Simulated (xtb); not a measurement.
# CH7B2P (SMILES BCBP): GFN1-xTB (ddCOSMO ethylacetate)

Wanted: a geometry optimisation of CH7B2P. 

The calculation is run with xtb 6.7.1.

7 further runs of the same task are left out: 3 that didn't finish, 4 set aside as unsound or not needed.

### 1 The structure to begin with

CH7B2P has 11 atoms, charge 0, and is taken as a singlet. SMILES: `BCBP`. The shape is that of a GFN2-xTB optimisation. This is one conformer, not always the lowest. The run starts from this shape.

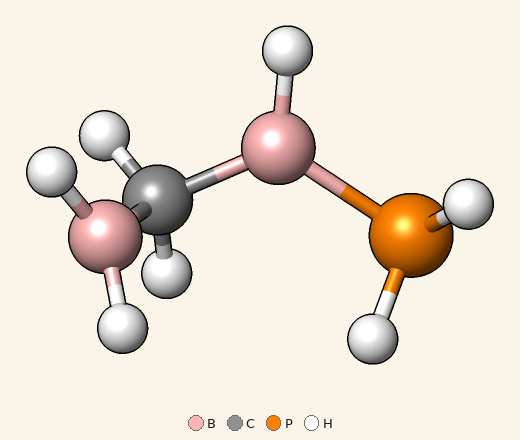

The structure, seen from a chosen angle (boron pink, carbon grey, phosphorus orange, hydrogen white).

### 2 A structure relaxation at GFN1-xTB (ddCOSMO ethylacetate)

input.xyz

```xyz
11
CH7B2P
B     -1.17169000     1.17057000    -0.10603000
C      0.38115000     0.97662000    -0.20052000
B      0.69839000    -0.33907000     0.60860000
P      0.93916000    -1.97130000    -0.27788000
H     -1.63898000     1.76858000     0.78382000
H     -1.87382000     0.68410000    -0.90623000
H      0.69460000     0.86650000    -1.23956000
H      0.90355000     1.82014000     0.24960000
H      0.88467000    -0.29643000     1.76530000
H     -0.04639000    -1.87319000    -1.24026000
H      0.22934000    -2.80652000     0.56316000
```

Command:

```sh
$ xtb input.xyz --chrg 0 --cosmo ethylacetate --opt vtight --gfn 1 --dipole > input.out
```

Standard output:

```text
* xtb version 6.7.1
[...]
      * Solvation model:               COSMO
        Solvent                        ethylacetate
[...]
        Solvent mass                       7.2106E+01 g/mol
[...]
          :  # basis functions                  36          :
[...]
          :  # electrons                        22          :
[...]
          :  Hamiltonian                  GFN1-xTB          :
[...]
          :  net charge                          0          :
          :  unpaired electrons                  0          :
[...]
   *** convergence criteria satisfied after 11 iterations ***
[...]
   *** GEOMETRY OPTIMIZATION CONVERGED AFTER 34 ITERATIONS ***
[...]
   *** convergence criteria satisfied after 3 iterations ***
[...]
         ::                     SUMMARY                     ::
         :::::::::::::::::::::::::::::::::::::::::::::::::::::
         :: total energy             -11.284521473542 Eh    ::
         :: w/o Gsasa/hb/shift       -11.265860364223 Eh    ::
         :: gradient norm              0.000072033822 Eh/a0 ::
         :: HOMO-LUMO gap              3.188623327100 eV    ::
         ::.................................................::
         :: SCC energy               -11.410861200353 Eh    ::
         :: -> electrostatic           0.004139006566 Eh    ::
         :: -> Gsolv                  -0.019401973712 Eh    ::
         ::    -> Gelec               -0.000740864393 Eh    ::
         ::    -> Gsasa               -0.018661109319 Eh    ::
         ::    -> Ghb                  0.000000000000 Eh    ::
         ::    -> Gshift               0.000000000000 Eh    ::
         :: repulsion energy           0.129815404001 Eh    ::
         :: dispersion energy         -0.003475677190 Eh    ::
         :: halogen bond corr.         0.000000000000 Eh    ::
[...]
        11        2.0000           -0.4025800             -10.9548 (HOMO)
        12                         -0.2854003              -7.7661 (LUMO)
[...]
     #   Z sym  total        # sym  WBO       # sym  WBO       # sym  WBO
 ---------------------------------------------------------------------------
     1   5      3.170 --     2      1.072     5      0.968     6      0.968
                             3      0.105
     2   6      3.979 --     1      1.072     3      0.979     7      0.970
                             8      0.921
     3   5      3.245 --     4      1.107     2      0.979     9      0.953
                             1      0.105
     4  15      3.093 --     3      1.107    10      0.964    11      0.957
     5   1      0.996 --     1      0.968
     6   1      0.998 --     1      0.968
     7   1      1.009 --     2      0.970
     8   1      1.006 --     2      0.921
     9   1      0.992 --     3      0.953
    10   1      1.006 --     4      0.964
[...]
          | TOTAL ENERGY              -11.284521473542 Eh   |
          | GRADIENT NORM               0.000072033822 Eh/α |
          | HOMO-LUMO GAP               3.188623327100 eV   |
           -------------------------------------------------
[...]
```

Standard error:

```text
normal termination of xtb
```

It also wrote xtbopt.xyz:

```text
11
 energy: -11.284521473542 gnorm: 0.000072033822 xtb: 6.7.1 (unknown-commit)
B           -1.19367718138525        1.36912608863223       -0.03001148950390
C            0.25642574688654        0.88033003170143       -0.29665485162946
B            0.52510916956926       -0.41409070457727        0.58023917634979
P            1.21614424393738       -2.02397997073159       -0.16615743268917
H           -1.46520863916470        1.91352560006445        0.98989543789161
H           -2.06105813827597        1.17261340080979       -0.81632526818589
H            0.45864135926237        0.70093763000406       -1.35331963378079
H            0.96056028899076        1.62531221596995        0.08639626415205
H            0.47099731314132       -0.28176438556403        1.76803757296812
H            0.43000204118176       -2.04889697345503       -1.31205071267939
H            0.40204379585676       -2.89311293285402        0.54995093710702
```

It took 1.2 s on 1 thread of Arm Neoverse V2, shared host.

Step by step:

```csv
step,energy from the first frame kept (eV)
0,0.0000
2,-0.0387
4,-0.0404
6,-0.0408
8,-0.0411
10,-0.0416
12,-0.0420
14,-0.0434
16,-0.0442
18,-0.0453
20,-0.0464
22,-0.0468
24,-0.0470
26,-0.0471
28,-0.0473
30,-0.0474
32,-0.0474
33,-0.0474
```

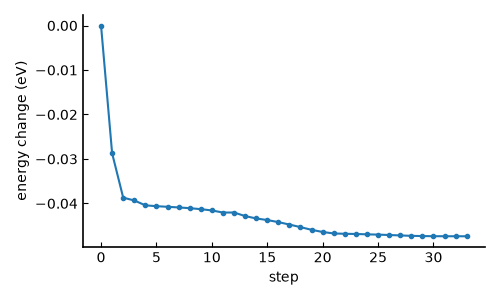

Energy along the run.

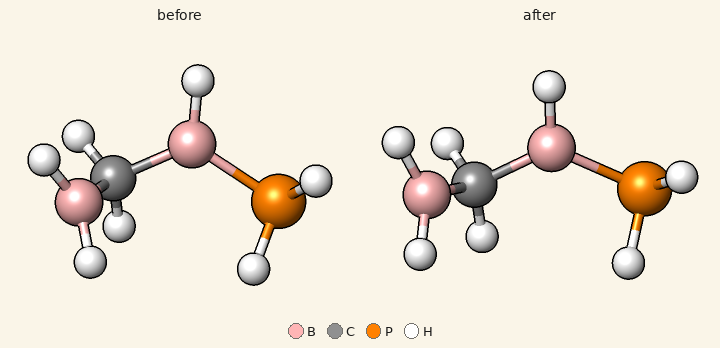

Before and after, at one scale.

After the run. Bond lengths: B1–C2 1.553 Å, C2–B3 1.586 Å, B3–P4 1.904 Å, B1–H5 1.188 Å, B1–H6 1.187 Å, C2–H7 1.091 Å, C2–H8 1.094 Å, B3–H9 1.196 Å, P4–H10 1.390 Å, P4–H11 1.390 Å. Some angles: B1–C2–B3 108.7°, C2–B3–P4 122.3°, B1–C2–H7 113.0°, B1–C2–H8 109.0°, B3–C2–H7 111.7°, B3–C2–H8 104.7°, C2–B1–H5 120.3°, C2–B1–H6 121.1°, C2–B3–H9 116.8°, P4–B3–H9 119.9°.

### 3 Summary of results

Level: GFN1-xTB (ddCOSMO ethylacetate).

| quantity | value |
| --- | --- |
| total energy at the end | -11.28452 Eh |
| dipole moment | 0.44 D |
| HOMO energy | -10.95 eV |
| LUMO energy | -7.77 eV |
| HOMO–LUMO gap | 3.19 eV |
| dispersion energy | -9.13 kJ/mol |
| solvent term in the energy | -50.9 kJ/mol |

**Reading.** At the final geometry: Bond lengths: B1–C2 1.553 Å, C2–B3 1.586 Å, B3–P4 1.904 Å, B1–H5 1.188 Å, B1–H6 1.187 Å, C2–H7 1.091 Å, C2–H8 1.094 Å, B3–H9 1.196 Å, P4–H10 1.390 Å, P4–H11 1.390 Å. Some angles: B1–C2–B3 108.7°, C2–B3–P4 122.3°, B1–C2–H7 113.0°, B1–C2–H8 109.0°, B3–C2–H7 111.7°, B3–C2–H8 104.7°, C2–B1–H5 120.3°, C2–B1–H6 121.1°, C2–B3–H9 116.8°, P4–B3–H9 119.9°. The optimisation took 34 steps and changed the energy by -0.047 eV. Mulliken charges run from -0.21 on C2 to +0.22 on B1.
